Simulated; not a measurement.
# NaMo3: candidate structures, part 3 of 4

Which of 2 starting structures gives the lowest energy for NaMo3? Each is relaxed alike.

DFT PBE, scalar-relativistic, plane waves, PAW. The steps go on from the part before.

## (8) Rough relaxation on the coarse mesh (candidate B)

Input file input.yaml:

```yaml
crystal:
  lattice:
    - [2.8980135092, 1.6731688796, 4.8770200757]
    - [-2.8980135092, 1.6731688796, 4.8770200757]
    - [0.0, -3.3463377592, 4.8770200757]
  atoms:
    - { symbol: Na, position: [0.5, 0.5, 0.5] }
    - { symbol: Na, position: [0.0, 0.0, 0.0] }
    - { symbol: Mo, position: [0.1775, 0.3225, 0.75] }
    - { symbol: Mo, position: [0.75, 0.1775, 0.3225] }
    - { symbol: Mo, position: [0.3225, 0.75, 0.1775] }
    - { symbol: Mo, position: [0.8225, 0.6775, 0.25] }
    - { symbol: Mo, position: [0.25, 0.8225, 0.6775] }
    - { symbol: Mo, position: [0.6775, 0.25, 0.8225] }
basis:
  ecutwfc: 420
kpoints:
  mp_grid: { grid: [6, 6, 6] }
hamiltonian:
  xc: pbe
scf:
  occupations: { method: gaussian, width: 0.1 }
  lower_state_search: "off"
output:
  forces: true
  stress: true
  eigenvalues: true
relax:
  adjacent_minimum: "off"
  f_tol: 0.04
  max_steps: 70
  cell: { stress_tol: 0.4 }
```

Run with:

```bash
$ dft run input.yaml --threads 1 --pin off --max-ram 2560MiB --backend cpu --events-out ev --progress --plain --runs-dir out
```

The program printed:

```text
Warning: RAYON_NUM_THREADS=1 ignored (pool sized by the plan → 1); use --threads N
Engine: dft, aarch64-unknown-linux-gnu
Pseudopotentials: kind: paw
Pseudopotential: Na, paw, valence charge 9, recommended cutoff 420 eV (normal), Na.paw
Pseudopotential: Mo, paw, valence charge 14, recommended cutoff 420 eV (normal), Mo.paw
Functional definition: PBE
  parameter kappa = 0.804
  parameter beta = 0.06672455060314922
  exchange = pbe_x(kappa = kappa, mu = beta*pi^2/3)
  correlation = pbe_c(beta = beta)
Crystal: 8 atoms, lattice volume = 141.888 Å³
Basis set: ecut = 420 eV, 2759 PW (Γ), exchange–correlation on 80×80×80 points (8 copies of the dense FFT grid, shifted against one another)
Bands: 62, of which v1, the nominal top of the filled ones, is band 51 counted from 1 (50 counted from 0)
Symmetry: 12 space group operations
Space group: R-3c (ITA 167), of the structure as read, at distance tolerance 5.2e-5 Å
k-points: 32 of 216
Non-local potential: Na, projectors of the file, l = 0: 3, l = 1: 2, l = 2: 1
Non-local potential: Mo, projectors of the file, l = 0: 3, l = 1: 2, l = 2: 2, l = 3: 1
PAW form: soft (Blöchl's): semilocal exchange-correlation on the pseudo side does not see the compensation charge
PAW one-centre angular grid: Na, 110 points (default); XC on 64 Gauss nodes
PAW one-centre angular grid: Mo, 590 points (default); XC on 64 Gauss nodes
Initial density: superposition of atomic densities (neutral atoms: chi_scale 0, normalization atom), corrected by the library's trained network
Initial wavefunctions: pseudopotential atomic-orbital guess
Functional: x = pbe(κ = 0.804, μ = 0.2195149727645171), c = pbe(β = 0.06672455060314922)
SCF iter   1: F=—  HF=-32676.341997 eV  |F-HF|=—  |Δ(HF+E_count)|=         —  Δρ=1.83e-2  dr2=2.36e-1  ethr=1.77e-3  ⟨swp⟩=4.8  Hψ=6563  notcnv=0
preconditioner: auto → LDOS  [metal: Δε(μ)=0.017 eV  Ē_g=2.895 eV  σ=0.100 eV  W_gap=0.10  n_scr=52 (ndim 8)  ℏωp=19.2 eV  f_vac=0.016  D(μ)=10.49/eV (n_scr^D=118)  β→1.0]
SCF iter   2: F=—  HF=-32676.318899 eV  |F-HF|=—  |Δ(HF+E_count)|=   2.31e-2  Δρ=6.59e-3  dr2=4.67e-2  ethr=2.31e-4  ⟨swp⟩=2.2  Hψ=3790  notcnv=0  defer=74
preconditioner: auto → Kerker (q_TF=auto, 2.582 Å⁻¹)  [metal: Δε(μ)=0.010 eV  Ē_g=2.888 eV  σ=0.100 eV  W_gap=0.06  n_scr=52 (ndim 8)  ℏωp=19.2 eV  f_vac=0.006  D(μ)=10.49/eV (n_scr^D=118)  β→0.5]
SCF iter   3: F=—  HF=-32676.301948 eV  |F-HF|=—  |Δ(HF+E_count)|=   1.70e-2  Δρ=2.21e-3  dr2=5.97e-3  ethr=4.58e-5  ⟨swp⟩=2.0  Hψ=3293  notcnv=0  defer=74
SCF iter   4: F=—  HF=-32676.301948 eV  |F-HF|=—  |Δ(HF+E_count)|=   1.52e-7  Δρ=4.40e-4  dr2=5.95e-4  ethr=5.86e-6  ⟨swp⟩=2.6  Hψ=3238  notcnv=0  defer=74
SCF iter   5: F=—  HF=-32676.301941 eV  |F-HF|=—  |Δ(HF+E_count)|=   7.10e-6  Δρ=1.41e-4  dr2=4.18e-5  ethr=5.83e-7  ⟨swp⟩=2.0  Hψ=2525  notcnv=0  defer=74
SCF iter   6: F=—  HF=-32676.301990 eV  |F-HF|=—  |Δ(HF+E_count)|=   4.90e-5  Δρ=6.26e-5  dr2=4.38e-6  ethr=4.10e-8  ⟨swp⟩=2.0  Hψ=3374  notcnv=0  defer=74
SCF iter   7: F=—  HF=-32676.301992 eV  |F-HF|=—  |Δ(HF+E_count)|=   1.44e-6  Δρ=1.68e-5  dr2=4.15e-7  ethr=4.29e-9  ⟨swp⟩=2.0  Hψ=3361  notcnv=0  defer=74
SCF iter   8: F=-32676.301992 eV  HF=-32676.301992 eV  |F-HF|=4.97e-9  |Δ(HF+E_count)|=   1.37e-7  Δρ=3.73e-6  dr2=2.07e-8  ethr=9.80e-11  ⟨swp⟩=9.4  Hψ=6982  notcnv=0
SCF 1 converged in 8 iterations: F = -32676.301992 eV  dr2 = 2.07e-8
relax step   1: F+E_penalty+E_count = -32676.30199193 eV  Δ(F+E_penalty+E_count) = +0.000e0 eV  max|allowed force component| = 2.904e0 eV/Å  Δτ_max = 0.0000 Å  P = +29.009 GPa  Ω = 141.888 Å³  (8 SCF iters, dr2 threshold 1.00e-7 eV, accepted)
[... from here on, the SCF cycles and remarks between the steps are left out ...]
relax step   2: F+E_penalty+E_count = -32680.70629815 eV  Δ(F+E_penalty+E_count) = -4.404e0 eV  max|allowed force component| = 2.032e0 eV/Å  Δτ_max = 0.1949 Å  P = +6.139 GPa  Ω = 155.674 Å³  energy of the carried Pulay correction = -3.088e-3 eV  (7 SCF iters, dr2 threshold 8.00e-7 eV, accepted)
relax step   3: F+E_penalty+E_count = -32683.20857323 eV  Δ(F+E_penalty+E_count) = -2.502e0 eV  max|allowed force component| = 2.177e0 eV/Å  Δτ_max = 0.1950 Å  P = -1.043 GPa  Ω = 155.211 Å³  energy of the carried Pulay correction = -2.989e-3 eV  (7 SCF iters, dr2 threshold 8.00e-7 eV, accepted)
relax step   4: F+E_penalty+E_count = -32686.49179818 eV  Δ(F+E_penalty+E_count) = -3.283e0 eV  max|allowed force component| = 2.919e0 eV/Å  Δτ_max = 0.1954 Å  P = -5.267 GPa  Ω = 150.576 Å³  energy of the carried Pulay correction = -1.980e-3 eV  (7 SCF iters, dr2 threshold 8.00e-7 eV, accepted)
relax step   5: F+E_penalty+E_count = -32691.08227329 eV  Δ(F+E_penalty+E_count) = -4.590e0 eV  max|allowed force component| = 3.832e0 eV/Å  Δτ_max = 0.1958 Å  P = -6.452 GPa  Ω = 144.544 Å³  energy of the carried Pulay correction = -6.180e-4 eV  (7 SCF iters, dr2 threshold 8.00e-7 eV, accepted)
relax step   6: F+E_penalty+E_count = -32695.81869404 eV  Δ(F+E_penalty+E_count) = -4.736e0 eV  max|allowed force component| = 3.251e0 eV/Å  Δτ_max = 0.1960 Å  P = -0.881 GPa  Ω = 138.951 Å³  energy of the carried Pulay correction = +6.969e-4 eV  (7 SCF iters, dr2 threshold 8.00e-7 eV, accepted)
relax step   7: F+E_penalty+E_count = -32697.99125786 eV  Δ(F+E_penalty+E_count) = -2.173e0 eV  max|allowed force component| = 8.034e-1 eV/Å  Δτ_max = 0.1951 Å  P = +14.183 GPa  Ω = 137.557 Å³  energy of the carried Pulay correction = +1.033e-3 eV  (7 SCF iters, dr2 threshold 8.00e-7 eV, accepted)
relax step   8: F+E_penalty+E_count = -32699.19885624 eV  Δ(F+E_penalty+E_count) = -1.208e0 eV  max|allowed force component| = 4.490e-1 eV/Å  Δτ_max = 0.0092 Å  P = +4.422 GPa  Ω = 142.689 Å³  energy of the carried Pulay correction = -1.877e-4 eV  (6 SCF iters, dr2 threshold 8.00e-7 eV, accepted)
relax step   9: F+E_penalty+E_count = -32699.96853122 eV  Δ(F+E_penalty+E_count) = -7.697e-1 eV  max|allowed force component| = 4.552e-1 eV/Å  Δτ_max = 0.0634 Å  P = +3.477 GPa  Ω = 145.808 Å³  energy of the carried Pulay correction = -9.080e-4 eV  (6 SCF iters, dr2 threshold 8.00e-7 eV, accepted)
relax step  10: F+E_penalty+E_count = -32700.51073913 eV  Δ(F+E_penalty+E_count) = -5.422e-1 eV  max|allowed force component| = 2.835e-1 eV/Å  Δτ_max = 0.0092 Å  P = +0.087 GPa  Ω = 145.878 Å³  energy of the carried Pulay correction = -9.241e-4 eV  (7 SCF iters, dr2 threshold 8.00e-7 eV, accepted)
relax step  11: F+E_penalty+E_count = -32700.84320699 eV  Δ(F+E_penalty+E_count) = -3.325e-1 eV  max|allowed force component| = 4.352e-1 eV/Å  Δτ_max = 0.0120 Å  P = +2.353 GPa  Ω = 139.193 Å³  energy of the carried Pulay correction = +6.391e-4 eV  (7 SCF iters, dr2 threshold 8.00e-7 eV, accepted)
relax step  12: F+E_penalty+E_count = -32701.07929759 eV  Δ(F+E_penalty+E_count) = -2.361e-1 eV  max|allowed force component| = 4.814e-1 eV/Å  Δτ_max = 0.0239 Å  P = +2.287 GPa  Ω = 134.469 Å³  energy of the carried Pulay correction = +1.789e-3 eV  (7 SCF iters, dr2 threshold 8.00e-7 eV, accepted)
relax step  13: F+E_penalty+E_count = -32701.07105743 eV  Δ(F+E_penalty+E_count) = +8.240e-3 eV  max|allowed force component| = 4.849e-1 eV/Å  Δτ_max = 0.1121 Å  P = -1.411 GPa  Ω = 131.572 Å³  energy of the carried Pulay correction = +2.514e-3 eV  (7 SCF iters, dr2 threshold 8.00e-7 eV, rejected (line search))
relax step  14: F+E_penalty+E_count = -32701.17058077 eV  Δ(F+E_penalty+E_count) = -9.128e-2 eV  max|allowed force component| = 4.960e-2 eV/Å  Δτ_max = 0.0482 Å  P = -0.629 GPa  Ω = 133.547 Å³  energy of the carried Pulay correction = +2.018e-3 eV  (8 SCF iters, accepted)
relax step  15: F+E_penalty+E_count = -32701.17574306 eV  Δ(F+E_penalty+E_count) = -5.162e-3 eV  max|allowed force component| = 1.108e-2 eV/Å  Δτ_max = 0.0049 Å  P = +0.424 GPa  Ω = 132.097 Å³  energy of the carried Pulay correction = +2.382e-3 eV  (6 SCF iters, dr2 threshold 8.00e-7 eV, accepted)
relax step  16: F+E_penalty+E_count = -32701.17618281 eV  Δ(F+E_penalty+E_count) = -4.397e-4 eV  max|allowed force component| = 1.149e-3 eV/Å  Δτ_max = 0.0010 Å  P = +0.044 GPa  Ω = 132.476 Å³  energy of the carried Pulay correction = +2.286e-3 eV  (6 SCF iters, dr2 threshold 5.06e-7 eV, accepted)
relax step  17: F+E_penalty+E_count = -32701.29568132 eV  Δ(F+E_penalty+E_count) = -1.195e-1 eV  max|allowed force component| = 1.373e-2 eV/Å  Δτ_max = 0.0000 Å  P = +1.575 GPa  Ω = 132.476 Å³  stress off target by 2.32e0 GPa  SCF on the basis re-selected at this cell (its energy is not comparable with the rows above)  (6 SCF iters)
relax step  18: F+E_penalty+E_count = -32701.31132076 eV  Δ(F+E_penalty+E_count) = -1.564e-2 eV  max|allowed force component| = 1.132e-2 eV/Å  Δτ_max = 0.0056 Å  P = +0.392 GPa  Ω = 132.986 Å³  energy of the carried Pulay correction = -1.001e-4 eV  (6 SCF iters, dr2 threshold 8.00e-7 eV, accepted)
relax step  19: F+E_penalty+E_count = -32701.31330141 eV  Δ(F+E_penalty+E_count) = -1.981e-3 eV  max|allowed force component| = 3.170e-3 eV/Å  Δτ_max = 0.0014 Å  P = +0.048 GPa  Ω = 133.079 Å³  energy of the carried Pulay correction = -1.148e-4 eV  (6 SCF iters, dr2 threshold 8.00e-7 eV, accepted)
relax step  20: F+E_penalty+E_count = -32701.31340645 eV  Δ(F+E_penalty+E_count) = -1.050e-4 eV  max|allowed force component| = 3.141e-3 eV/Å  Δτ_max = 0.0000 Å  P = +0.047 GPa  Ω = 133.079 Å³  stress off target by 5.09e-2 GPa  SCF on the basis re-selected at this cell (its energy is not comparable with the rows above)  (6 SCF iters)
basis re-selected at this cell: Δ(F+E_penalty+E_count) = -1.050e-4 eV, ΔP = -0.001 GPa vs the last step (what re-selecting the basis moved, of the pressure what is left beyond the Pulay correction that the steps carried, after the strain that the cell walked since its last selection, with what the two solves' SCF thresholds leave and, on support functions, any second-order correction that the steps lacked; it is no measure of the basis error at this ecutwfc). This SCF's stress stands 5.09e-2 GPa from its target on what of the cell is left free (relax.cell.stress_tol is 4.00e-1 GPa) and its largest allowed force component is 3.14e-3 eV/Å (relax.f_tol is 4.00e-2 eV/Å): within both
SCF converged after 6 iterations
Free energy (F): -32701.313406 eV
Harris-Foulkes:  -32701.313406 eV  (|F-HF|=0.00e0)
Internal energy: -32701.272610 eV  (E = F + TS)
E sigma→0 (E₀):  -32701.293008 eV
Entropy (-TS):   -0.040796 eV (-5.100 meV/atom)
Fermi energy:    15.623536 eV
--- Per-component energies (eV) ---
  E_band       = -925.301044
  E_kinetic    = 2882.709156
  E_local      = -7698.997444  (includes V_loc(G=0)·N_el)
  E_nonlocal   = 1098.005241
  E_hartree    = 2601.865642
  E_xc         = -1173.692898
  E_vxc        = -1467.254893  (∫ρ·V_xc dr)
  E_paw        = -19734.976288  (= ΣΔE_a)
  E_vpaw       = -943.494551  (= ΣTr[D̂ρ^β])
  E_aug_tail   = 0.000190  (compensation charges beyond the density's cutoff)
  E_ewald      = -10676.186210
  E_smearing   = -0.040796  (= −TS)
  E_closure    = 0.000000  (closes the sum)
  Σ components = -32701.313406   (vs F -32701.313406, Δ=0.00e0)
--- Forces (eV/Å), atoms counted from 1 ---
  atom   1  Na     0.00000000     0.00000000    -0.00000000
  atom   2  Na     0.00000000     0.00000000     0.00000000
  atom   3  Mo     0.00314072    -0.00000000     0.00000000
  atom   4  Mo    -0.00157036     0.00271994    -0.00000000
  atom   5  Mo    -0.00157036    -0.00271994     0.00000000
  atom   6  Mo    -0.00314072     0.00000000    -0.00000000
  atom   7  Mo     0.00157036    -0.00271994     0.00000000
  atom   8  Mo     0.00157036     0.00271994    -0.00000000
  max |Σ_I F_I| component: 5.78e-18 eV/Å
--- Stress (GPa, compression-positive) ---
        0.044962      -0.000000       0.000000
       -0.000000       0.044962       0.000000
        0.000000       0.000000       0.050862
  P = ⅓ Tr σ = 0.0469 GPa (0.469 kbar)
--- Band table (eV; the first three rows and the last of 32) ---
  k-point 0: bands = ["-45.0405", "-44.9327", "-44.9327", "-44.7978", "-44.7398", "-44.7398", "-34.9984", "-34.9979", "-19.8267", "-19.8267", "-19.6598", "-19.3823", "-19.1843", "-19.1843", "-19.1437", "-18.9353", "-18.8625", "-18.8625", "-18.8211", "-18.7397", "-18.7397", "-18.6687", "-18.6687", "-18.2727", "-18.2727", "-18.2251", "-6.9780", "-6.9780", "-6.9774", "-6.9774", "-6.9764", "-6.9764", "9.8283", "12.2504", "12.2504", "12.2655", "12.4720", "12.4720", "12.8530", "13.1495", "13.2068", "13.4698", "13.9735", "13.9735", "14.6103", "14.6103", "14.6709", "15.0548", "15.0548", "15.1623", "15.1623", "15.6611", "16.8633", "16.8633", "17.8326", "17.8326", "18.1186", "18.1416", "18.2556", "18.2556", "18.3244", "18.5551"]
[... 3 lines left out ...]
--- Relaxed structure (18 steps of the walk, 17 accepted, 2 SCFs on fresh bases) ---
  F+E_penalty+E_count = -32701.31340645 eV   max|allowed force component| = 3.141e-3 eV/Å   (the final SCF, on the basis selected at the relaxed cell)
  cell:  # Å, volume = 133.0786 Å³
    - [3.483700610528359, 2.011315485264612, 3.16545430449246]
    - [-3.483700610528359, 2.011315485264612, 3.16545430449246]
    - [1.9553872040175133e-33, -4.022630970529224, 3.16545430449246]
  atoms:
    - { symbol: Na, position: [0.5, 0.5, 0.5] }
    - { symbol: Na, position: [-1.4886259583739368e-18, -6.281520548400526e-19, 2.1167780132139896e-18] }
    - { symbol: Mo, position: [-0.022438184484009693, 0.5224381844840096, 0.75] }
    - { symbol: Mo, position: [0.7499999999999998, -0.022438184484009527, 0.5224381844840096] }
    - { symbol: Mo, position: [0.5224381844840097, 0.7499999999999999, -0.022438184484009638] }
    - { symbol: Mo, position: [1.0224381844840096, 0.4775618155159904, 0.25000000000000006] }
    - { symbol: Mo, position: [0.2500000000000001, 1.0224381844840096, 0.47756181551599025] }
    - { symbol: Mo, position: [0.47756181551599036, 0.25000000000000006, 1.0224381844840096] }
```

It took 5.6 min on 1 thread of Arm Neoverse V2, shared host; peak memory 0.52 GiB.

Relaxation path:

| step | energy from step 1 (eV/cell) | largest force component (eV/Å) | pressure (GPa) | volume (Å³) |
| --- | --- | --- | --- | --- |
| 1 | 0.0000 | 2.9037 | 29.01 | 141.89 |
| 2 | -4.4043 | 2.0324 | 6.14 | 155.67 |
| 3 | -6.9066 | 2.1772 | -1.04 | 155.21 |
| 4 | -10.1898 | 2.9193 | -5.27 | 150.58 |
| 5 | -14.7803 | 3.8321 | -6.45 | 144.54 |
| 6 | -19.5167 | 3.2511 | -0.88 | 138.95 |
| 7 | -21.6893 | 0.8034 | 14.18 | 137.56 |
| 8 | -22.8969 | 0.4490 | 4.42 | 142.69 |
| 9 | -23.6665 | 0.4552 | 3.48 | 145.81 |
| 10 | -24.2087 | 0.2835 | 0.09 | 145.88 |
| 11 | -24.5412 | 0.4352 | 2.35 | 139.19 |
| 12 | -24.7773 | 0.4814 | 2.29 | 134.47 |
| 13 | -24.7691 | 0.4849 | -1.41 | 131.57 |
| 14 | -24.8686 | 0.0496 | -0.63 | 133.55 |
| 15 | -24.8738 | 0.0111 | 0.42 | 132.10 |
| 16 | -24.8742 | 0.0011 | 0.04 | 132.48 |
| 17 | -24.9937 | 0.0137 | 1.57 | 132.48 |
| 18 | -25.0093 | 0.0113 | 0.39 | 132.99 |
| 19 | -25.0113 | 0.0032 | 0.05 | 133.08 |
| 20 | -25.0114 | 0.0031 | 0.05 | 133.08 |

Step 1 is the start. Steps 17, 20 each repeat the geometry before them on a plane-wave basis chosen anew, so the energy can jump there without any move. Step 13 was tried and not accepted.

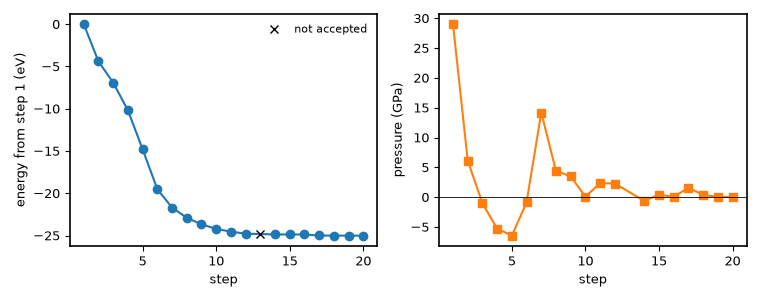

Energy and pressure along the relaxation.

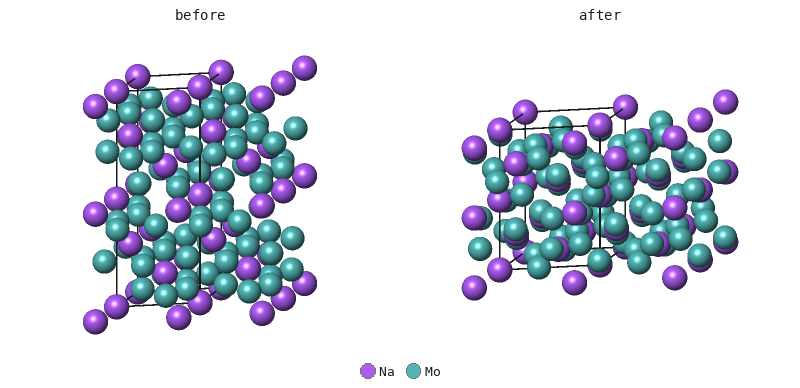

The structure before (left) and after (right) the relaxation, drawn at the same scale.

Lengths and angles in the start's conventional setting:

|  | before | after | change |
| --- | --- | --- | --- |
| a (Å) | 5.796 | 6.967 | +20.2 % |
| b (Å) | 5.796 | 6.967 | +20.2 % |
| c (Å) | 14.631 | 9.496 | -35.1 % |
| volume (Å³/atom) | 17.74 | 16.63 | -6.2 % |
| shortest distance (Å) | 2.112 | 2.578 | +22.1 % |
| space group (0.01 Å) | R-3c | R-3c | same |

Forces and stress were held to the start's 12 operations: a distortion of lower symmetry was not tested.

[end of part 3 of 4]
